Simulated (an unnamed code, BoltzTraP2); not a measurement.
# Band extrema and thermoelectric coefficients of BiB (invented, wurtzite type)

Wanted: the gap, valleys, effective masses and constant-relaxation-time transport of BiB (invented, wurtzite type).

Calculated with the unnamed code; DFT PBE, scalar-relativistic, plane waves, PAW.

### 1. Set-up

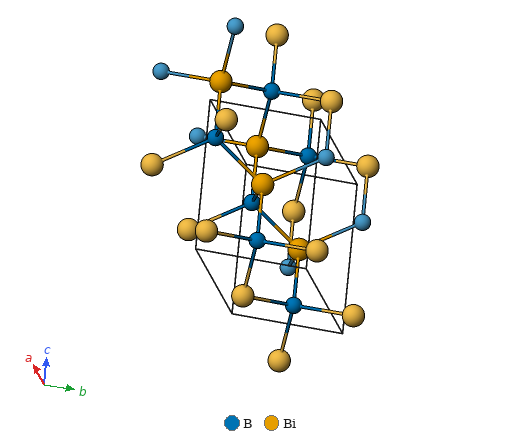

Start, viewed from a free direction; boron blue, bismuth orange. 2×1×1 cells are drawn. Some periodic images of atoms are drawn too.

Structure file:

```cif
data_structure
_symmetry_space_group_name_H-M 'P6_3mc'
_symmetry_Int_Tables_number 186
_cell_length_a 3.8375
_cell_length_b 3.8375
_cell_length_c 6.2667
_cell_angle_alpha 90.000
_cell_angle_beta 90.000
_cell_angle_gamma 120.000
_cell_volume 79.92
loop_
_atom_site_label
_atom_site_type_symbol
_atom_site_symmetry_multiplicity
_atom_site_Wyckoff_symbol
_atom_site_fract_x
_atom_site_fract_y
_atom_site_fract_z
_atom_site_occupancy
B1 B 2 b 0.33333 0.66667 0.00000 1
Bi1 Bi 2 b 0.33333 0.66667 0.37500 1
```

### 2. A first look on a coarse mesh

A cheap first run: it tells metal from semiconductor and sets the mesh and the occupations of what follows.

input.yaml

```yaml
crystal:
  lattice:
    - [3.837532, 0.0, 0.0]
    - [-1.918766, 3.3234, 0.0]
    - [0.0, 0.0, 6.26669]
  atoms:
    - { symbol: B, position: [0.333333, 0.666667, 0.0] }
    - { symbol: B, position: [0.666667, 0.333333, 0.5] }
    - { symbol: Bi, position: [0.333333, 0.666667, 0.375] }
    - { symbol: Bi, position: [0.666667, 0.333333, 0.875] }
kpoints:
  mp_grid: { grid: [6, 6, 4] }
hamiltonian:
  xc: pbe
scf:
  occupations: { method: gaussian, width: 0.1 }
output:
  forces: true
  stress: true
  eigenvalues: true
```

Run with:

```bash
dft run input.yaml --threads 2 --pin off --max-ram 5120MiB --backend cpu --events-out ev --progress --plain --runs-dir out
```

Numbers of over 12 decimals in the logs are rounded to 6 here.

The program printed:

```text
Warning: the atoms were moved onto the symmetric positions of the space group found under crystal.symmetry.tolerance 1.0e-5 (fractional; no operation is sought that the atoms, as they stand in a round, miss by more than twice it, and no atom is moved by as much as it), and the run uses the moved positions. Before a round's move an operation carried an atom to 3.84e-6 Å from where it should land, the largest such dist [...]
Engine: dft, aarch64-unknown-linux-gnu
Pseudopotentials: kind: paw
Pseudopotential: B, paw, valence charge 3, recommended cutoff 420 eV (normal), B.paw
Pseudopotential: Bi, paw, valence charge 15, recommended cutoff 420 eV (normal), Bi.paw
Functional definition: PBE
  parameter kappa = 0.804
  parameter beta = 0.066725
  exchange = pbe_x(kappa = kappa, mu = beta*pi^2/3)
  correlation = pbe_c(beta = beta)
Crystal: 4 atoms, lattice volume = 79.923 Å³
Basis set: ecut = 420 eV, 1545 PW (Γ), exchange–correlation on 54×54×90 points (8 copies of the dense FFT grid, shifted against one another)
Bands: 22, of which v1, the nominal top of the filled ones, is band 18 counted from 1 (17 counted from 0)
Symmetry: 12 space group operations
Space group: P63mc (ITA 186), of the structure as read, at distance tolerance 4.3e-5 Å
k-points: 21 of 144 (time reversal used)
Non-local potential: B, projectors of the file, l = 0: 2, l = 1: 2, l = 2: 1
Non-local potential: Bi, projectors of the file, l = 0: 2, l = 1: 2, l = 2: 2, l = 3: 2
PAW form: soft (Blöchl's): semilocal exchange-correlation on the pseudo side does not see the compensation charge
PAW one-centre angular grid: B, 110 points (default); XC on 64 Gauss nodes
PAW one-centre angular grid: Bi, 590 points (default); XC on 64 Gauss nodes
Initial density: superposition of atomic densities (neutral atoms: chi_scale 0, normalization atom), corrected by the library's trained network
Initial wavefunctions: pseudopotential atomic-orbital guess
Functional: x = pbe(κ = 0.804, μ = 0.219515), c = pbe(β = 0.066725)
SCF iter   1: F=—  HF=-25101.636389 eV  |F-HF|=—  |Δ(HF+E_count)|=         —  Δρ=2.43e-3  dr2=5.12e-3  ethr=1.77e-3  ⟨swp⟩=5.9  Hψ=2251  notcnv=0
preconditioner: auto → Kerker (q_TF=auto, 2.389 Å⁻¹)  [metal: Δε(μ)=0.092 eV  Ē_g=18.247 eV  σ=0.100 eV  W_gap=0.47  n_scr=22 (ndim 8)  ℏωp=24.9 eV  f_vac=0.006  D(μ)=0.18/eV (n_scr^D=0)]
SCF iter   2: F=—  HF=-25101.635245 eV  |F-HF|=—  |Δ(HF+E_count)|=   1.14e-3  Δρ=1.36e-3  dr2=1.45e-3  ethr=1.42e-5  ⟨swp⟩=2.1  Hψ=960  notcnv=0
SCF iter   3: F=—  HF=-25101.635666 eV  |F-HF|=—  |Δ(HF+E_count)|=   4.20e-4  Δρ=3.66e-4  dr2=1.06e-4  ethr=4.02e-6  ⟨swp⟩=2.0  Hψ=615  notcnv=0
SCF iter   4: F=—  HF=-25101.635729 eV  |F-HF|=—  |Δ(HF+E_count)|=   6.38e-5  Δρ=1.25e-4  dr2=1.35e-5  ethr=2.94e-7  ⟨swp⟩=2.0  Hψ=645  notcnv=0
SCF iter   5: F=—  HF=-25101.635759 eV  |F-HF|=—  |Δ(HF+E_count)|=   2.92e-5  Δρ=3.38e-5  dr2=9.63e-7  ethr=3.74e-8  ⟨swp⟩=2.0  Hψ=640  notcnv=0
SCF iter   6: F=-25101.635759 eV  HF=-25101.635759 eV  |F-HF|=2.24e-8  |Δ(HF+E_count)|=   5.27e-7  Δρ=5.09e-6  dr2=1.73e-8  ethr=2.78e-10  ⟨swp⟩=4.1  Hψ=2268  notcnv=0
SCF 1 converged in 6 iterations: F = -25101.635759 eV  dr2 = 1.73e-8
  greatest PAW one-centre occupation: 0.987 electrons in one spin orbital (limit 2), on the Bi atom at site 3 (counted from 0), in its partial waves of l = 2
SCF converged after 6 iterations
Free energy (F): -25101.635759 eV
Harris-Foulkes:  -25101.635759 eV  (|F-HF|=2.24e-8)
Internal energy: -25101.634851 eV  (E = F + TS)
E sigma→0 (E₀):  -25101.635305 eV
Entropy (-TS):   -0.000908 eV (-0.227 meV/atom)
Fermi energy:    11.257829 eV
--- Per-component energies (eV) ---
  E_band       = -162.659181
  E_kinetic    = 699.109737
  E_local      = -3053.637072  (includes V_loc(G=0)·N_el)
  E_nonlocal   = 1144.536835
  E_hartree    = 994.875878
  E_xc         = -362.321635
  E_vxc        = -359.717168  (∫ρ·V_xc dr)
  E_paw        = -21488.057127  (= ΣΔE_a)
  E_vpaw       = -582.703087  (= ΣTr[D̂ρ^β])
  E_aug_tail   = -0.000864  (compensation charges beyond the density's cutoff)
  E_ewald      = -3036.140605
  E_smearing   = -0.000908  (= −TS)
  E_closure    = 0.000000  (closes the sum)
  Σ components = -25101.635759   (vs F -25101.635759, Δ=0.00e0)
--- Forces (eV/Å), atoms counted from 1 ---
  atom   1  B      0.00000000     0.00000000    -0.04353510
  atom   2  B     -0.00000000    -0.00000000    -0.04353510
  atom   3  Bi     0.00000000     0.00000000     0.04355708
  atom   4  Bi     0.00000000    -0.00000000     0.04355708
  max |Σ_I F_I| component: 4.40e-5 eV/Å
--- Stress (GPa, compression-positive) ---
        3.445207       0.000000       0.000000
       -0.000000       3.445207       0.000000
        0.000000       0.000000       5.035456
  P = ⅓ Tr σ = 3.9753 GPa (39.753 kbar)
--- Band table (eV; the first three rows and the last of 21) ---
  k-point 0: bands = [... 14 lower, 9.3732, 10.9844, 11.1946, 11.1946, 11.2819, 11.8348, 13.7267, 13.7267]
  k-point 1: bands = [... 14 lower, 9.5672, 9.5672, 10.8019, 10.8019, 11.4608, 12.6435, 14.1082, 14.1082]
  k-point 2: bands = [... 14 lower, 10.1028, 10.1028, 10.1028, 10.1028, 11.9927, 11.9927, 14.8828, 14.8828]
  k-point 20: bands = [... 14 lower, 6.1625, 6.1625, 8.8074, 8.8074, 12.7367, 12.7367, 15.2663, 15.2663]
```

Wall time 1.4 s (2 threads of Arm Neoverse V2, shared host); peak memory 0.3 GiB.

Numbers from this step:

```
free energy                         : -25101.6358 eV
energy at zero smearing             : -25101.6353 eV
smearing term TS                    : 9.08e-4 eV
pressure                            : 3.975 GPa
energy per atom                     : -6275.4088 eV
volume per atom                     : 19.98 Å³
VBM k                               : 0, 0, 0
CBM k                               : 0, 0, 0
gap on the ground-state mesh        : 0.08734 eV
direct gap on the ground-state mesh : 0.08734 eV
```

The cell starts compressed (4.0 GPa), and the mesh shows a gap of 0.09 eV.

### 3. Relaxing the structure, k-mesh 12×12×6, smearing width 0.01 eV

Band edges move by tens of meV for each per cent of volume, so cell and ions are relaxed before anything is read from the bands.

input.yaml, the sections that differ from step 2:

```yaml
kpoints:
  mp_grid: { grid: [12, 12, 6] }
scf:
  occupations: { method: gaussian, width: 0.01 }
relax:
  adjacent_minimum: "off"
  f_tol: 0.005
  max_steps: 80
  cell: { stress_tol: 0.05 }
# crystal, hamiltonian, output: as in step 2
```

The program printed:

```text
[...]
Crystal: 4 atoms, lattice volume = 79.923 Å³
Basis set: ecut = 420 eV, 1545 PW (Γ), exchange–correlation on 54×54×90 points (8 copies of the dense FFT grid, shifted against one another)
Bands: 22, of which v1, the nominal top of the filled ones, is band 18 counted from 1 (17 counted from 0)
Symmetry: 12 space group operations
[...]
k-points: 76 of 864 (time reversal used)
[...]
SCF iter   1: F=—  HF=-25101.666390 eV  |F-HF|=—  |Δ(HF+E_count)|=         —  Δρ=2.36e-3  dr2=5.52e-3  ethr=1.77e-3  ⟨swp⟩=6.2  Hψ=8362  notcnv=0
[...]
SCF iter   6: F=-25101.665433 eV  HF=-25101.665433 eV  |F-HF|=6.84e-10  |Δ(HF+E_count)|=   3.23e-7  Δρ=2.74e-6  dr2=5.60e-9  ethr=2.78e-10  ⟨swp⟩=6.0  Hψ=8046  notcnv=0
SCF 1 converged in 6 iterations: F = -25101.665433 eV  dr2 = 5.60e-9
[...]
relax step   1: F+E_penalty+E_count = -25101.66543328 eV  Δ(F+E_penalty+E_count) = +0.000e0 eV  max|allowed force component| = 4.523e-2 eV/Å  Δτ_max = 0.0000 Å  P = +4.014 GPa  Ω = 79.923 Å³  (6 SCF iters, dr2 threshold 1.00e-7 eV, accepted)
Crystal: 4 atoms, lattice volume = 85.763 Å³
Basis set: ecut = 420 eV, 1689 PW (Γ), exchange–correlation on 54×54×90 points (8 copies of the dense FFT grid, shifted against one another)
[...]
iter 1 solved again at ethr=3.00e-4 eV; its pass at ethr=3.10e-3 eV (dr2=1.08e-1 eV) is discarded
[...]
SCF iter   7: F=-25101.696302 eV  HF=-25101.696302 eV  |F-HF|=6.50e-8  |Δ(HF+E_count)|=   1.79e-6  Δρ=7.17e-6  dr2=6.64e-8  ethr=1.11e-9  ⟨swp⟩=6.5  Hψ=8058  notcnv=0
SCF 2 converged in 7 iterations: F = -25101.696302 eV  dr2 = 6.64e-8
[...]
relax step   2: F+E_penalty+E_count = -25101.69630205 eV  Δ(F+E_penalty+E_count) = -3.087e-2 eV  max|allowed force component| = 1.272e-1 eV/Å  Δτ_max = 0.0108 Å  P = -1.529 GPa  Ω = 85.763 Å³  energy of the carried Pulay correction = -3.036e-3 eV  (7 SCF iters, dr2 threshold 4.00e-7 eV, accepted)
Crystal: 4 atoms, lattice volume = 84.361 Å³
Basis set: ecut = 420 eV, 1665 PW (Γ), exchange–correlation on 54×54×90 points (8 copies of the dense FFT grid, shifted against one another)
[...]
SCF iter   6: F=-25101.712108 eV  HF=-25101.712107 eV  |F-HF|=1.25e-7  |Δ(HF+E_count)|=   2.55e-6  Δρ=1.05e-5  dr2=1.18e-7  ethr=1.11e-9  ⟨swp⟩=6.7  Hψ=8055  notcnv=0
SCF 3 converged in 6 iterations: F = -25101.712108 eV  dr2 = 1.18e-7
relax step   3: F+E_penalty+E_count = -25101.71210759 eV  Δ(F+E_penalty+E_count) = -1.581e-2 eV  max|allowed force component| = 4.554e-2 eV/Å  Δτ_max = 0.0141 Å  P = -0.379 GPa  Ω = 84.361 Å³  energy of the carried Pulay correction = -2.326e-3 eV  (6 SCF iters, dr2 threshold 4.00e-7 eV, accepted)
[...]
relax step   4: F+E_penalty+E_count = -25101.71372441 eV  Δ(F+E_penalty+E_count) = -1.617e-3 eV  max|allowed force component| = 2.678e-3 eV/Å  Δτ_max = 0.0037 Å  P = -0.011 GPa  Ω = 83.912 Å³  energy of the carried Pulay correction = -2.097e-3 eV  (5 SCF iters, dr2 threshold 4.00e-7 eV, accepted)
[...]
SCF iter   6: F=-25101.715984 eV  HF=-25101.715984 eV  |F-HF|=4.00e-11  |Δ(HF+E_count)|=  2.11e-10  Δρ=8.82e-8  dr2=5.37e-12  ethr=1.00e-12  ⟨swp⟩=4.9  Hψ=6179  notcnv=0
SCF 5 converged in 6 iterations: F = -25101.715984 eV  dr2 = 5.37e-12
relax step   5: F+E_penalty+E_count = -25101.71598433 eV  Δ(F+E_penalty+E_count) = -2.260e-3 eV  max|allowed force component| = 2.624e-3 eV/Å  Δτ_max = 0.0000 Å  P = +0.003 GPa  Ω = 83.912 Å³  stress off target by 1.51e-2 GPa  SCF on the basis re-selected at this cell (its energy is not comparable with the rows above)  (6 SCF iters)
basis re-selected at this cell: Δ(F+E_penalty+E_count) = -2.260e-3 eV, ΔP = +0.014 GPa vs the last step (what re-selecting the basis moved, of the pressure what is left beyond the Pulay correction that the steps carried, after the strain that the cell walked since its last selection, with what the two solves' SCF thresholds leave and, on support functions, any second-order correction that the steps lacked; it is no m [...]
SCF converged after 6 iterations
Free energy (F): -25101.715984 eV
[...]
Internal energy: -25101.715981 eV  (E = F + TS)
E sigma→0 (E₀):  -25101.715982 eV
Entropy (-TS):   -0.000004 eV (-0.001 meV/atom)
Fermi energy:    10.446182 eV
[...]
--- Forces (eV/Å), atoms counted from 1 ---
  atom   1  B     -0.00000000     0.00000000     0.00262393
  atom   2  B      0.00000000    -0.00000000     0.00262393
  atom   3  Bi    -0.00000000     0.00000000    -0.00262370
  atom   4  Bi     0.00000000    -0.00000000    -0.00262370
  max |Σ_I F_I| component: 4.70e-7 eV/Å
--- Stress (GPa, compression-positive) ---
       -0.003050      -0.000000       0.000000
       -0.000000      -0.003050       0.000000
        0.000000       0.000000       0.015110
  P = ⅓ Tr σ = 0.0030 GPa (0.030 kbar)
--- Band table (eV; the first three rows and the last of 76) ---
  k-point 0: bands = [... 14 lower, 8.7502, 10.2247, 10.4324, 10.4324, 10.4577, 10.6528, 12.9617, 12.9617]
  k-point 1: bands = [... 14 lower, 8.8312, 8.8931, 10.2573, 10.2573, 10.5339, 11.5360, 13.1358, 13.1358]
  k-point 2: bands = [... 14 lower, 9.0660, 9.0660, 9.8605, 9.8605, 10.7613, 11.5515, 13.5504, 13.5504]
  k-point 75: bands = [... 14 lower, 5.6700, 5.6700, 8.1383, 8.1383, 11.8078, 11.8078, 14.4592, 14.4592]
--- Relaxed structure (4 steps of the walk, 4 accepted, 1 SCFs on fresh bases) ---
  F+E_penalty+E_count = -25101.71598433 eV   max|allowed force component| = 2.624e-3 eV/Å   (the final SCF, on the basis selected at the relaxed cell)
  cell:  # Å, volume = 83.9125 Å³
    - [3.888694, 0, 2.026957563645129e-17]
    - [-1.944347, 3.367708, -1.0134787818225643e-17]
    - [3.3100219298272247e-17, 0, 6.407498]
  atoms:
    - { symbol: B, position: [0.333333, 0.666667, 8.070541182619883e-5] }
    - { symbol: B, position: [0.666667, 0.333333, 0.500081] }
    - { symbol: Bi, position: [0.333333, 0.666667, 0.374919] }
    - { symbol: Bi, position: [0.666667, 0.333333, 0.874919] }
```

It took 30 s on 2 threads; peak memory 0.41 GiB.

Step by step:

| step | energy less that of the first step (eV) | largest force component (eV/Å) | pressure (GPa) | volume (Å³) |
| --- | --- | --- | --- | --- |
| 1 | 0.0000 | 0.0452 | 4.01 | 79.92 |
| 2 | -0.0309 | 0.1272 | -1.53 | 85.76 |
| 3 | -0.0467 | 0.0455 | -0.38 | 84.36 |
| 4 | -0.0483 | 0.0027 | -0.01 | 83.91 |
| 5* | -0.0506 | 0.0026 | 0.00 | 83.91 |

Relaxation steps marked * repeat the geometry before them on a plane-wave basis chosen anew for their cell, so energy and pressure can jump there.

The run keeps the 12 symmetry operations that it works with, so distortions that break them were not tested.

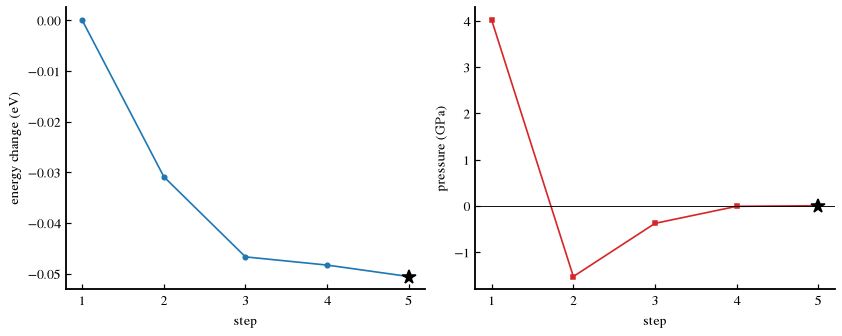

Energy and pressure along the relaxation. Stars mark steps on a basis chosen anew.

| conventional cell, symmetrised | before | after | change |
| --- | --- | --- | --- |
| a (Å) | 3.838 | 3.889 | +1.3 % |
| b (Å) | 3.838 | 3.889 | +1.3 % |
| c (Å) | 6.267 | 6.407 | +2.2 % |
| volume (Å³/atom) | 19.98 | 20.98 | +5.0 % |

Final coordinates:

```xyz
4
Lattice="3.8887 0.0000 0.0000 -1.9443 3.3677 0.0000 0.0000 0.0000 6.4075" Properties=species:S:1:pos:R:3 pbc="T T T"
B     0.0000    2.2451    0.0005
B     1.9443    1.1226    3.2043
Bi    0.0000    2.2451    2.4023
Bi    1.9443    1.1226    5.6060
```

Numbers from this step:

```
free energy                         : -25101.7160 eV
pressure                            : 0.003003 GPa
energy per atom                     : -6275.4290 eV
volume per atom                     : 20.98 Å³
gap on the ground-state mesh        : 0.02527 eV
direct gap on the ground-state mesh : 0.02527 eV
```

The relaxation ends with a largest force component of 0.0026 eV/Å and a pressure of 0.00 GPa.

### 4. Relaxation, k-mesh 12×12×8, smearing width 0.1 eV

This relaxation starts from the cell in which the run before ended, with a plane-wave basis chosen for that cell.

input.yaml

```yaml
crystal:
  lattice:
    - [3.888693714, 0.0, 0.0]
    - [-1.944346857, 3.3677075438, 0.0]
    - [0.0, 0.0, 6.4074977329]
  atoms:
    - { symbol: B, position: [0.3333333333, 0.6666666667, 8.07054e-05] }
    - { symbol: B, position: [0.6666666667, 0.3333333333, 0.5000807054] }
    - { symbol: Bi, position: [0.3333333333, 0.6666666667, 0.3749192946] }
    - { symbol: Bi, position: [0.6666666667, 0.3333333333, 0.8749192946] }
kpoints:
  mp_grid: { grid: [12, 12, 8] }
hamiltonian:
  xc: pbe
scf:
  occupations: { method: gaussian, width: 0.1 }
output:
  forces: true
  stress: true
  eigenvalues: true
  write_density: true
  write_potential: true
  elf: true
  volumetric_format: npy
relax:
  adjacent_minimum: "off"
  f_tol: 0.005
  max_steps: 80
  cell: { stress_tol: 0.05 }
```

The program printed:

```text
[...]
Crystal: 4 atoms, lattice volume = 83.912 Å³
Basis set: ecut = 420 eV, 1677 PW (Γ), exchange–correlation on 54×54×90 points (8 copies of the dense FFT grid, shifted against one another)
Bands: 22, of which v1, the nominal top of the filled ones, is band 18 counted from 1 (17 counted from 0)
Symmetry: 12 space group operations
[...]
k-points: 95 of 1152 (time reversal used)
[...]
--- Relaxed structure (1 steps of the walk, 1 accepted, 1 SCFs on fresh bases) ---
[...]
cell:  # Å, volume = 83.9125 Å³
    - [3.888694, 0.0, 0.0]
    - [-1.944347, 3.367708, 0.0]
    - [0.0, 0.0, 6.4074977329]
  atoms:
    - { symbol: B, position: [0.333333, 0.666667, 8.070540000000001e-5] }
    - { symbol: B, position: [0.666667, 0.333333, 0.5000807054] }
    - { symbol: Bi, position: [0.333333, 0.666667, 0.3749192946] }
    - { symbol: Bi, position: [0.666667, 0.333333, 0.8749192946] }
[key lines of the parts left out:]
SCF converged after 5 iterations
Free energy (F): -25101.716311 eV
Fermi energy:    10.452331 eV
P = ⅓ Tr σ = 0.0149 GPa (0.149 kbar)
```

Run time: 17 s. Hardware: 2 threads; peak memory 0.43 GiB.

Little changed from the start: no atom moved by 0.005 Å and no cell edge by 0.1 %.

Numbers from this step:

- free energy: -25101.7163 eV
- energy at zero smearing: -25101.7162 eV
- pressure: 0.01490 GPa
- gap on the ground-state mesh: 0.02558 eV
- direct gap on the ground-state mesh: 0.02558 eV

For the gap on the ground-state mesh, step 3 gave 0.0253 eV; this run, with k-mesh 12×12×8 and smearing width 0.1 eV, gives 0.0256 eV.

### 5. Tight relaxation

The runs that follow take small differences, which need a base closer to rest than an ordinary relaxation gives.

input.yaml, the sections that differ from step 4:

```yaml
scf:
  occupations: { method: fermi_dirac, width: 0.025 }
output:
  forces: true
  stress: true
  eigenvalues: true
relax:
  adjacent_minimum: "off"
  f_tol: 0.001
  max_steps: 60
  cell: { stress_tol: 0.01 }
# crystal, kpoints, hamiltonian: as in step 4
```

The program printed:

```text
[...]
Crystal: 4 atoms, lattice volume = 83.912 Å³
Basis set: ecut = 420 eV, 1677 PW (Γ), exchange–correlation on 54×54×90 points (8 copies of the dense FFT grid, shifted against one another)
Bands: 22, of which v1, the nominal top of the filled ones, is band 18 counted from 1 (17 counted from 0)
Symmetry: 12 space group operations
[...]
k-points: 95 of 1152 (time reversal used)
[...]
--- Relaxed structure (3 steps of the walk, 2 accepted, 1 SCFs on fresh bases) ---
[...]
cell:  # Å, volume = 83.9257 Å³
    - [3.888872, 0.0, 0]
    - [-1.944436, 3.367862, 0]
    - [0, 0, 6.407922]
  atoms:
    - { symbol: B, position: [0.333333, 0.666667, 9.322047131192588e-5] }
    - { symbol: B, position: [0.666667, 0.333333, 0.500093] }
    - { symbol: Bi, position: [0.333333, 0.666667, 0.374907] }
    - { symbol: Bi, position: [0.666667, 0.333333, 0.874907] }
[key lines of the parts left out:]
SCF converged after 5 iterations
Free energy (F): -25101.716222 eV
Fermi energy:    10.448938 eV
P = ⅓ Tr σ = -0.0000 GPa (-0.000 kbar)
```

The job ended after 29 s (2 threads; peak memory 0.44 GiB).

Little changed from the start: no atom moved by 0.005 Å and no cell edge by 0.1 %.

This step gave:

```
free energy                         : -25101.7162 eV
pressure                            : -2.54e-5 GPa
gap on the ground-state mesh        : 0.02521 eV
direct gap on the ground-state mesh : 0.02521 eV
```

(Part 1 of 3 ends here.)

[Launcher and loader lines and one remark on files are left out of these logs.]

[Logs are printed without paths, hosts, clocks, repeated set-up lines and the standing remarks that a program may print on its own settings, such as how far it seeks lower states.]

[Hosts, paths, dates, database ids (printed as entryN), source tags and the programs' standing remarks are cut or masked in the printed files.]
